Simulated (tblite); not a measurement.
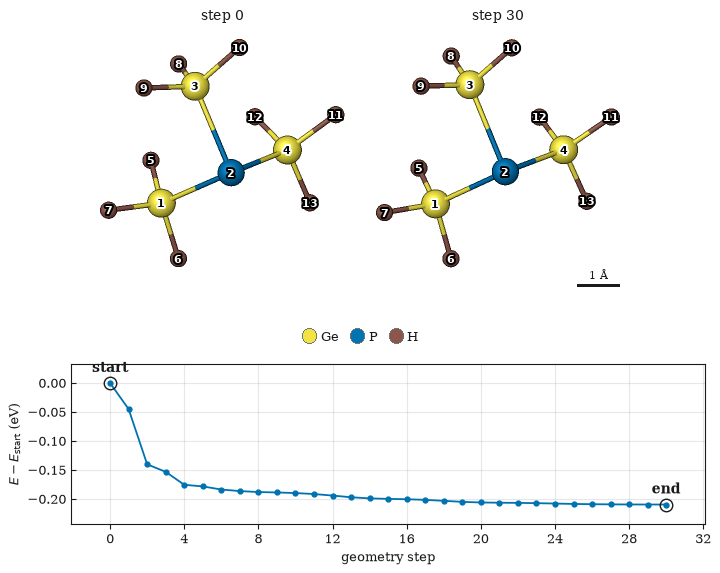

First and last geometry of a relaxation of Ge3PH9, with the history of the run. The picture is a ball-and-stick view, seen at a tilt.

These are results of GFN2-xTB geometry optimisation, gas phase in tblite, not measurements. 

### Read the history and describe the run.

It converged. After 30 geometry steps the energy has fallen by 0.209 eV. The atom that moves furthest after the best rigid fit is H5 (0.26 Å). Largest moves by element: H 0.26 Å, P 0.05 Å, Ge 0.05 Å. Among the contacts that change: Ge3–H10 1.563 → 1.502 Å, Ge1–H5 1.561 → 1.507 Å, Ge1–H6 1.545 → 1.503 Å, Ge3–H8 1.548 → 1.507 Å. Among the angles between lasting bonds that change: P2–Ge1–H5 109.6° → 116.7°, P2–Ge3–H8 110.6° → 116.7°, H6–Ge1–H7 110.4° → 106.9°. Cost: 0.33 s on 1 thread of Intel(R) Xeon(R) Platinum 8259CL CPU @ 2.50GHz, with other jobs on the host.
